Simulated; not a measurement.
# Generalised stacking fault on (111) (glide set) of a GaP-AlP solid solution (72 atoms): support functions against a reference

Aim: test how closely localised support functions follow the reference on generalised stacking fault on (111) (glide set) of a GaP-AlP solid solution (72 atoms), and at what cost. A setting counts as converged where the r.m.s. difference of forces stays under 1 % of the r.m.s. force.

Program: an electronic-structure code. Level of theory: Kohn-Sham DFT, PBE, PAW (set soft_2), plane waves. Results are calculated unless marked as measured.

### 1. The starting structure

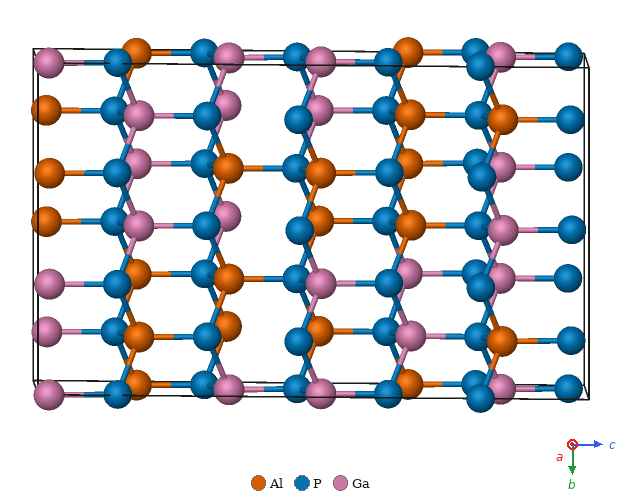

The cell as given, from the side, with the c axis across the page (aluminium orange, phosphorus blue, gallium pink). Some periodic images of atoms are drawn too.

The cell holds 72 atoms: 18 Al, 36 P and 18 Ga. Its edges and angles: a = 6.683 Å, b = 11.576 Å, c = 19.305 Å, α = 90.0°, β = 81.7°, γ = 90.0°. It derives from GaP and AlP. Zinc-blende GaP lattice (a = 5.4569 Å, the value set for the mixture), cell with z along [111], 1 x 3 x 2 periods; the third cell vector is tilted by 0.417 of 1/2[11-2] and lengthened by 0.2 Å, so the cell holds one fault (glide set); displaced by a Gaussian of 0.01 Å; 18 of 36 Ga sites given to Al at random (lattice constant by Vegard's rule between GaP and AlP).

What the set-up can't give: The host structure and its lattice constant were typed by rule, without a check against the phase diagram.

### 2. Plane-wave single point

This run is the reference for what follows, at a cutoff of 420 eV.

Contents of input.yaml:

```yaml
crystal:
  lattice:
    - [6.68331, 0.0, 0.0]
    - [0.0, 11.57583, 0.0]
    - [2.78473, 0.0, 19.10326]
  atoms:
    - { symbol: Al, position: [0.49153, 0.16469, 0.0197] }
    - { symbol: P, position: [0.44334, 0.16679, 0.14378] }
    - { symbol: Ga, position: [0.7546, 0.16707, 0.18567] }
    - { symbol: P, position: [0.70708, 0.16841, 0.30947] }
    - { symbol: Ga, position: [0.99255, 0.00086, 0.0202] }
    - { symbol: P, position: [0.93557, 0.99994, 0.14529] }
    - { symbol: Al, position: [0.25699, 0.00026, 0.18533] }
    - { symbol: P, position: [0.20374, 0.99992, 0.30897] }
    - { symbol: Ga, position: [0.51885, 0.00057, 0.35109] }
    - { symbol: P, position: [0.46875, 0.99819, 0.47508] }
    - { symbol: Al, position: [0.49086, 0.50025, 0.01993] }
    - { symbol: P, position: [0.43977, 0.50019, 0.14412] }
    - { symbol: Ga, position: [0.75422, 0.49929, 0.18554] }
    - { symbol: P, position: [0.70489, 0.49907, 0.30821] }
    - { symbol: Al, position: [0.99252, 0.33292, 0.0212] }
    - { symbol: P, position: [0.93855, 0.3325, 0.14419] }
    - { symbol: Ga, position: [0.25581, 0.33346, 0.18511] }
    - { symbol: P, position: [0.20494, 0.33304, 0.30974] }
    - { symbol: Al, position: [0.5207, 0.33354, 0.34983] }
    - { symbol: P, position: [0.47225, 0.33383, 0.47335] }
    - { symbol: Ga, position: [0.02172, 0.16518, 0.34972] }
    - { symbol: P, position: [0.96954, 0.16589, 0.47316] }
    - { symbol: Ga, position: [0.28312, 0.16698, 0.51505] }
    - { symbol: P, position: [0.23278, 0.16713, 0.63881] }
    - { symbol: Al, position: [0.55168, 0.16577, 0.67972] }
    - { symbol: P, position: [0.49639, 0.16812, 0.80432] }
    - { symbol: Ga, position: [0.78523, 0.99898, 0.51551] }
    - { symbol: P, position: [0.73274, 0.00038, 0.63795] }
    - { symbol: Al, position: [0.05043, 0.99979, 0.68001] }
    - { symbol: P, position: [0.99861, 0.99964, 0.80309] }
    - { symbol: Ga, position: [0.31564, 0.00029, 0.84556] }
    - { symbol: P, position: [0.26333, 0.99913, 0.9693] }
    - { symbol: Ga, position: [0.49117, 0.83227, 0.02075] }
    - { symbol: P, position: [0.43967, 0.83227, 0.14452] }
    - { symbol: Al, position: [0.75725, 0.834, 0.18553] }
    - { symbol: P, position: [0.70354, 0.83366, 0.3098] }
    - { symbol: Ga, position: [0.99126, 0.66708, 0.0211] }
    - { symbol: P, position: [0.94028, 0.66769, 0.14438] }
    - { symbol: Al, position: [0.25372, 0.66656, 0.18487] }
    - { symbol: P, position: [0.20519, 0.66552, 0.30996] }
    - { symbol: Al, position: [0.52477, 0.66677, 0.35088] }
    - { symbol: P, position: [0.46939, 0.66695, 0.47434] }
    - { symbol: Ga, position: [0.02262, 0.4993, 0.34953] }
    - { symbol: P, position: [0.96909, 0.49988, 0.47545] }
    - { symbol: Al, position: [0.28387, 0.49997, 0.51595] }
    - { symbol: P, position: [0.23371, 0.50024, 0.63909] }
    - { symbol: Al, position: [0.54917, 0.49908, 0.68094] }
    - { symbol: P, position: [0.49751, 0.50033, 0.80384] }
    - { symbol: Al, position: [0.78534, 0.33394, 0.51502] }
    - { symbol: P, position: [0.7343, 0.3328, 0.63998] }
    - { symbol: Al, position: [0.05043, 0.33503, 0.67968] }
    - { symbol: P, position: [0.99929, 0.33295, 0.80581] }
    - { symbol: Ga, position: [0.31331, 0.3315, 0.84581] }
    - { symbol: P, position: [0.26596, 0.33201, 0.96894] }
    - { symbol: Al, position: [0.81295, 0.16751, 0.84539] }
    - { symbol: P, position: [0.7623, 0.16751, 0.96848] }
    - { symbol: Al, position: [0.01746, 0.83139, 0.35079] }
    - { symbol: P, position: [0.969, 0.83433, 0.47359] }
    - { symbol: Al, position: [0.28304, 0.83207, 0.51549] }
    - { symbol: P, position: [0.23204, 0.83381, 0.63928] }
    - { symbol: Ga, position: [0.54778, 0.83262, 0.68084] }
    - { symbol: P, position: [0.49643, 0.83534, 0.80375] }
    - { symbol: Ga, position: [0.78231, 0.66741, 0.51579] }
    - { symbol: P, position: [0.73448, 0.66631, 0.6391] }
    - { symbol: Ga, position: [0.05201, 0.66597, 0.67865] }
    - { symbol: P, position: [0.99642, 0.66618, 0.8038] }
    - { symbol: Ga, position: [0.31536, 0.66634, 0.84504] }
    - { symbol: P, position: [0.26407, 0.66693, 0.96825] }
    - { symbol: Ga, position: [0.81547, 0.50025, 0.84606] }
    - { symbol: P, position: [0.7613, 0.49922, 0.97104] }
    - { symbol: Al, position: [0.81777, 0.83486, 0.84413] }
    - { symbol: P, position: [0.7623, 0.83301, 0.96964] }
kpoints:
  mp_grid: { grid: [2, 1, 1] }
hamiltonian:
  xc: pbe
scf:
  occupations: { method: gaussian, width: 0.025 }
output:
  forces: true
  stress: true
  populations: true
  dos:
    method: { smearing: { sigma: 0.15 } }
    de: 0.1
    projected: { site_lists: { Al: [Al], Ga: [Ga], P: [P] } }
  eigenvalues: true
  write_density: true
  write_potential: true
  volumetric_format: npy
  elf: true
```

The run is started by

```bash
> dft run input.yaml --threads 4 --pin off --max-ram 8192MiB --backend cpu --events-out ev --progress --plain --runs-dir out
```

Numbers of over 12 decimals in the logs are rounded to 6 here.

What it wrote:

```text
Engine: dft, aarch64-unknown-linux-gnu
Pseudopotentials: kind: paw
Pseudopotential: Al, paw, valence charge 3, recommended cutoff 420 eV (normal), Al.paw
Pseudopotential: P, paw, valence charge 5, recommended cutoff 420 eV (normal), P.paw
Pseudopotential: Ga, paw, valence charge 13, recommended cutoff 420 eV (normal), Ga.paw
Functional definition: PBE
  parameter kappa = 0.804
  parameter beta = 0.066725
  exchange = pbe_x(kappa = kappa, mu = beta*pi^2/3)
  correlation = pbe_c(beta = beta)
Crystal: 72 atoms, lattice volume = 1477.921 Å³
Basis set: ecut = 420 eV, 28913 PW (Γ), exchange–correlation on 90×160×270 points (8 copies of the dense FFT grid, shifted against one another)
Bands: 306, of which v1, the nominal top of the filled ones, is band 234 counted from 1 (233 counted from 0)
Symmetry: 1 space group operations
Space group: P1 (ITA 1), of the structure as read, at distance tolerance 1.1e-4 Å
k-points: 2
Non-local potential: Al, projectors of the file, l = 0: 2, l = 1: 2, l = 2: 1
Non-local potential: P, projectors of the file, l = 0: 2, l = 1: 2, l = 2: 2
Non-local potential: Ga, projectors of the file, l = 0: 2, l = 1: 2, l = 2: 3, l = 3: 1
PAW form: soft (Blöchl's): semilocal exchange-correlation on the pseudo side does not see the compensation charge
PAW one-centre angular grid: Al, 110 points (default); XC on 64 Gauss nodes
PAW one-centre angular grid: P, 110 points (default); XC on 64 Gauss nodes
PAW one-centre angular grid: Ga, 590 points (default); XC on 64 Gauss nodes
Initial density: superposition of atomic densities (neutral atoms: chi_scale 0, normalization atom), corrected by the library's trained network
Initial wavefunctions: pseudopotential atomic-orbital guess
Functional: x = pbe(κ = 0.804, μ = 0.219515), c = pbe(β = 0.066725)
SCF iter   1: F=—  HF=-104998.271353 eV  |F-HF|=—  |Δ(HF+E_count)|=         —  Δρ=2.10e-3  dr2=1.81e-1  ethr=1.77e-3  ⟨swp⟩=8.0  Hψ=2853  notcnv=0  defer=51
preconditioner: auto → Resta (q_TF=auto, 2.252 Å⁻¹)  ε∞=4.0  [insulator: Δε(μ)=0.936 eV  Ē_g=12.119 eV  σ=0.025 eV  W_gap=1.00  n_scr=286 (ndim 8)  ℏωp=20.9 eV  f_vac=0.000  D(μ)=0.00/eV (n_scr^D=0)  ε∞_Penn≈4.0]
SCF iter   2: F=—  HF=-104998.264337 eV  |F-HF|=—  |Δ(HF+E_count)|=   7.02e-3  Δρ=1.23e-3  dr2=2.42e-2  ethr=3.87e-5  ⟨swp⟩=3.0  Hψ=1195  notcnv=0  defer=131
SCF iter   3: F=—  HF=-104998.263334 eV  |F-HF|=—  |Δ(HF+E_count)|=   1.00e-3  Δρ=5.99e-4  dr2=6.08e-3  ethr=5.17e-6  ⟨swp⟩=2.0  Hψ=643  notcnv=0  defer=131
SCF iter   4: F=—  HF=-104998.264178 eV  |F-HF|=—  |Δ(HF+E_count)|=   8.44e-4  Δρ=1.15e-4  dr2=6.60e-4  ethr=1.30e-6  ⟨swp⟩=2.0  Hψ=777  notcnv=0  defer=131
SCF iter   5: F=—  HF=-104998.264208 eV  |F-HF|=—  |Δ(HF+E_count)|=   3.04e-5  Δρ=5.20e-5  dr2=1.04e-4  ethr=1.41e-7  ⟨swp⟩=2.5  Hψ=864  notcnv=0  defer=131
SCF iter   6: F=—  HF=-104998.264217 eV  |F-HF|=—  |Δ(HF+E_count)|=   8.94e-6  Δρ=1.76e-5  dr2=1.03e-5  ethr=2.23e-8  ⟨swp⟩=3.0  Hψ=864  notcnv=0  defer=131
SCF iter   7: F=—  HF=-104998.264167 eV  |F-HF|=—  |Δ(HF+E_count)|=   5.04e-5  Δρ=6.94e-6  dr2=1.74e-6  ethr=2.21e-9  ⟨swp⟩=3.0  Hψ=1002  notcnv=0  defer=131
SCF iter   8: F=—  HF=-104998.264168 eV  |F-HF|=—  |Δ(HF+E_count)|=   7.76e-7  Δρ=3.12e-6  dr2=1.86e-7  ethr=3.73e-10  ⟨swp⟩=2.0  Hψ=949  notcnv=0  defer=131
SCF iter   9: F=-104998.264168 eV  HF=-104998.264168 eV  |F-HF|=2.95e-8  |Δ(HF+E_count)|=   6.69e-8  Δρ=1.23e-6  dr2=4.76e-8  ethr=2.14e-11  ⟨swp⟩=22.0  Hψ=5850  notcnv=0
SCF 1 converged in 9 iterations: F = -104998.264168 eV  dr2 = 4.76e-8
  greatest PAW one-centre occupation: 0.995 electrons in one spin orbital (limit 2), on the Ga atom at site 4 (counted from 0), in its partial waves of l = 2
SCF converged after 9 iterations
Free energy (F): -104998.264168 eV
Harris-Foulkes:  -104998.264168 eV  (|F-HF|=2.95e-8)
Internal energy: -104998.264168 eV  (E = F + TS)
E sigma→0 (E₀):  -104998.264168 eV
Fermi energy:    7.268387 eV
--- Per-component energies (eV) ---
  E_band       = -1172.686654
  E_kinetic    = 5056.446499
  E_local      = -48403.123621  (includes V_loc(G=0)·N_el)
  E_nonlocal   = 9070.257430
  E_hartree    = 22308.567249
  E_xc         = -4183.826097
  E_vxc        = -3765.551520  (∫ρ·V_xc dr)
  E_paw        = -64717.155134  (= ΣΔE_a)
  E_vpaw       = -7747.865565  (= ΣTr[D̂ρ^β])
  E_aug_tail   = -0.001905  (compensation charges beyond the density's cutoff)
  E_ewald      = -24129.428589
  E_smearing   = -0.000000  (= −TS)
  E_closure    = -0.000000  (closes the sum)
  Σ components = -104998.264168   (vs F -104998.264168, Δ=0.00e0)
--- Forces (eV/Å), atoms counted from 1 ---
  atom   1  Al    -7.53982883    -0.05579252     2.56125713
  atom   2  P     -0.42901396    -0.02875483    -0.11868133
  atom   3  Ga     0.06913610    -0.04304955     0.16589278
  atom   4  P     -0.25709149    -0.26505462    -0.08246705
  atom   5  Ga    -7.37248340     0.01953997     2.79865691
  atom   6  P      0.21514071     0.14271133    -0.36740526
  atom   7  Al    -0.06157483     0.01299226    -0.07500761
  atom   8  P     -0.00072613    -0.26013494    -0.08290979
  atom   9  Ga     0.06778100     0.13806076     0.06970624
  atom  10  P     -0.09098427     0.20316057    -0.12316937
  atom  11  Al    -8.24121426     0.02030943     2.77614719
  atom  12  P     -0.21527135     0.02172247    -0.16647069
  atom  13  Ga     0.08522208     0.10087884    -0.11960289
  atom  14  P      0.02789366     0.15197506     0.19279167
[...]
atom  71  Al    -0.30891581    -0.19301962     0.36809279
  atom  72  P      7.44282393     0.06276130    -2.82408075
  max |Σ_I F_I| component: 8.01e-5 eV/Å
--- Stress (GPa, compression-positive) ---
        7.049088      -0.047265      -4.817197
       -0.047264       2.652178       0.033091
       -4.817184       0.033091       2.718455
  P = ⅓ Tr σ = 4.1399 GPa (41.399 kbar)
--- Band table (eV) ---
  k-point 0: bands = ["-8.9819", "-8.9421", "-8.8980", "-8.6310", [... 290 levels ...], "10.7215", "10.7466", "10.7613", "10.7826", "10.8105", "10.8174", "10.8983", "10.9813", "10.9983", "11.0970", "11.1279", "11.1586"]
  k-point 1: bands = ["-8.9815", "-8.9425", "-8.8984", "-8.6320", [... 290 levels ...], "10.7894", "10.8328", "10.8820", "10.9019", "10.9940", "11.0413", "11.0498", "11.0718", "11.1087", "11.1171", "11.1375", "11.1856"]
--- Löwdin populations: 72 sites ---
  site symbol       q [e]
     0     Al      2.5378
     1      P      5.1819
     2     Ga     12.9280
[...]
71      P      5.1483
  spilling = 0.004504 (of n_electrons = 468.000000)
```

The job ended after 60 s (4 threads of Arm Neoverse V1, shared host; peak memory 4.5 GiB).

In the SCF lines HF is the Harris–Foulkes energy and dr2 the Hartree energy of the density residual, in eV; the loop may stop once dr2 is under the threshold and the program's other checks hold. Hψ counts applications of the Hamiltonian.

Read from the output:

- free energy: -104998.2642 eV
- free energy per atom: -1458.3092 eV/atom
- SCF cycles: 9
- pressure: 4.14 GPa
- r.m.s. force component: 1.849 eV/Å
- longest force: 8.872 eV/Å
- Fermi energy: 7.268 eV
- gap (highest filled to lowest empty level): 0.7892 eV
- spilling of the projection: 0.004504

The r.m.s. force component of 1.8 eV/Å sets the scale for the differences below.

### 3. Support functions medium

With localised support functions most steps grow linearly with size, though the diagonalisation grows faster unless the density matrix is cut; this run measures error and cost at this size. The level medium gives here a grid of 30×54×90 points and a radius of 4.09 Å.

This step: Kohn-Sham DFT, PBE, PAW (set soft_2), localised support functions (medium).

input.yaml, the sections that differ from step 2:

```yaml
scf:
  occupations: { method: gaussian, width: 0.025 }
  eigensolver: { kind: { support_functions: { accuracy: medium } } }
  mixing: { beta: 0.4 }
  max_iter: 150
output:
  forces: true
# crystal, kpoints, hamiltonian: as in step 2
```

What it wrote:

```text
Warning: scf.eigensolver.kind.support_functions: disabling space-group detection — the functions' gradient is summed over unrotated k-points, so no spatial operation reduces the k-mesh or symmetrises the density; time reversal is kept, so that k and −k are solved as one point where they differ and the mesh holds both, and exact exchange and, on two spinor components, a DFT+U term hold to it where the run has them: [...]
settings of this run that can trade accuracy for cost: scf.eigensolver.kind.support_functions [...]
[...]
Crystal: 72 atoms, lattice volume = 1477.921 Å³
Basis set: ecut = 420 eV, 28913 PW (Γ), exchange–correlation on 90×160×270 points (8 copies of the dense FFT grid, shifted against one another)
Bands: 281, of which v1, the nominal top of the filled ones, is band 234 counted from 1 (233 counted from 0)
Symmetry: 1 space group operations
k-points: 2
[...]
Eigensolver: Support functions (medium, 30×54×90 points, laid for a spacing of at most 0.228497 Å, radius 4.085786 Å, 2 species' potentials softened for the grid, 3 wholly corrected for its errors in the mean over positions, 3 with the egg-box correction, energy correction by stochastic trace)
[...]
SCF iter   1: F=—  HF=-104973.562595 eV  |F-HF|=—  |Δ(HF+E_count)|=         —  Δρ=3.79e-2  dr2=2.23e1  ethr=1.00e-1
[...]
SCF iter  13: F=—  HF=-104998.292045 eV  |F-HF|=—  |Δ(HF+E_count)|=   1.71e-3  Δρ=8.81e-6  dr2=1.65e-6  ethr=9.59e-10  κ⁻¹=1.1e-5(r=7)
SCF iter  14: F=-104998.292045 eV  HF=-104998.292045 eV  |F-HF|=5.57e-8  |Δ(HF+E_count)|=   4.13e-7  Δρ=4.23e-6  dr2=5.17e-7  ethr=3.54e-10
SCF 1 converged in 14 iterations: F = -104998.326134 eV  dr2 = 5.17e-7
[...]
SCF converged after 14 iterations
Stability not checked: this state was not tested for a lower state beside it, because the mixer in use, unlike msr1, does not test its closes by its own steps (another_mixer; see scf.mixing.algorithm and scf.lower_state_search)
Free energy (F): -104998.326134 eV
[...]
Internal energy: -104998.326134 eV  (E = F + TS)
E sigma→0 (E₀):  -104998.326134 eV
Fermi energy:    7.268695 eV
[...]
Σ components = -104998.326134   (vs F -104998.326134, Δ=0.00e0)
--- Forces (eV/Å), atoms counted from 1 ---
  atom   1  Al    -7.53879224    -0.05570338     2.56072905
  atom   2  P     -0.42922710    -0.02913458    -0.11945168
  atom   3  Ga     0.06894708    -0.04303786     0.16598371
  atom   4  P     -0.25749749    -0.26480615    -0.08213059
[...]
atom  72  P      7.44298298     0.06267752    -2.82385614
  max |Σ_I F_I| component: 6.36e-3 eV/Å
--- Band table (eV) ---
[...]
guard bands above this table: 40 of the run's 281 bands (output.publish_guard_bands: true publishes all)
[...]
```

Wall time 98 s (4 threads); peak memory 2.8 GiB; 6.3 min of CPU time.

The program notes that the band table was not solved further than the SCF left it and it switched symmetry off.

Keys that differ from the reference: support_functions.accuracy = "medium", scf.max_iter = 150 and scf.mixing.beta = 0.4.

Forces differ from the reference by 0.36 meV/Å r.m.s., 0.019 % of their size, well within a tolerance of 1 %; the energy by -0.86 meV/atom. It took 98 s and 14 cycles; the reference's time can't be set against it, since the two runs asked for unlike analyses. The two runs also began from different starting densities, which bears on cycles and time.

### 4. Support functions low

The level low is asked for. Here it resolves to the same grid and radius as in the run with support functions medium, so the basis is not new.

This step: Kohn-Sham DFT, PBE, PAW (set soft_2), localised support functions (low).

input.yaml, the sections that differ from step 3:

```yaml
scf:
  occupations: { method: gaussian, width: 0.025 }
  eigensolver: { kind: { support_functions: { accuracy: low } } }
  mixing: { beta: 0.4 }
  max_iter: 150
# crystal, kpoints, hamiltonian, output: as in step 3
```

What it wrote:

```text
[...]
Crystal: 72 atoms, lattice volume = 1477.921 Å³
Basis set: ecut = 420 eV, 28913 PW (Γ), exchange–correlation on 90×160×270 points (8 copies of the dense FFT grid, shifted against one another)
Bands: 281, of which v1, the nominal top of the filled ones, is band 234 counted from 1 (233 counted from 0)
Symmetry: 1 space group operations
k-points: 2
[...]
Eigensolver: Support functions (low, 30×54×90 points, laid for a spacing of at most 0.228497 Å, radius 4.085786 Å, 2 species' potentials softened for the grid, 3 wholly corrected for its errors in the mean over positions, 3 with the egg-box correction, energy correction by stochastic trace)
[...]
SCF iter   1: F=—  HF=-104973.562595 eV  |F-HF|=—  |Δ(HF+E_count)|=         —  Δρ=3.79e-2  dr2=2.23e1  ethr=1.00e-1
[...]
SCF iter  11: F=—  HF=-104998.288263 eV  |F-HF|=—  |Δ(HF+E_count)|=   2.54e-3  Δρ=4.56e-5  dr2=3.79e-5  ethr=1.66e-8  κ⁻¹=2.1e-6(r=7)
SCF iter  12: F=-104998.290328 eV  HF=-104998.290332 eV  |F-HF|=4.77e-6  |Δ(HF+E_count)|=   2.07e-3  Δρ=1.44e-5  dr2=4.49e-6  ethr=8.11e-9
SCF 1 converged in 12 iterations: F = -104998.326147 eV  dr2 = 4.49e-6
[...]
SCF converged after 12 iterations
[...]
Free energy (F): -104998.326147 eV
[...]
Internal energy: -104998.326147 eV  (E = F + TS)
E sigma→0 (E₀):  -104998.326147 eV
Fermi energy:    7.268636 eV
[...]
Σ components = -104998.326147   (vs F -104998.326147, Δ=0.00e0)
--- Forces (eV/Å), atoms counted from 1 ---
  atom   1  Al    -7.53851443    -0.05569221     2.56053245
  atom   2  P     -0.42928334    -0.02910223    -0.11949592
  atom   3  Ga     0.06895292    -0.04308245     0.16590426
  atom   4  P     -0.25750757    -0.26483268    -0.08214309
[...]
atom  72  P      7.44299011     0.06267604    -2.82373769
  max |Σ_I F_I| component: 6.49e-3 eV/Å
--- Band table (eV) ---
[...]
```

Wall time 93 s (4 threads); peak memory 2.8 GiB.

Keys that differ from the reference: support_functions.accuracy = "low", scf.max_iter = 150 and scf.mixing.beta = 0.4.

Forces differ from the reference by 0.40 meV/Å r.m.s., 0.022 % of their size, well within a tolerance of 1 %; the energy by -0.86 meV/atom. It took 93 s and 12 cycles; the reference's time can't be set against it, since the two runs asked for unlike analyses. The two runs also began from different starting densities, which bears on cycles and time.

(Continued in part 2 of 4.)

[Logs are printed without paths, hosts, clocks, repeated set-up lines and the standing remarks that a program may print on its own settings, such as how far it seeks lower states.]

[Hosts, paths, dates, database ids (printed as entryN), source tags and the programs' standing remarks are cut or masked in the printed files.]
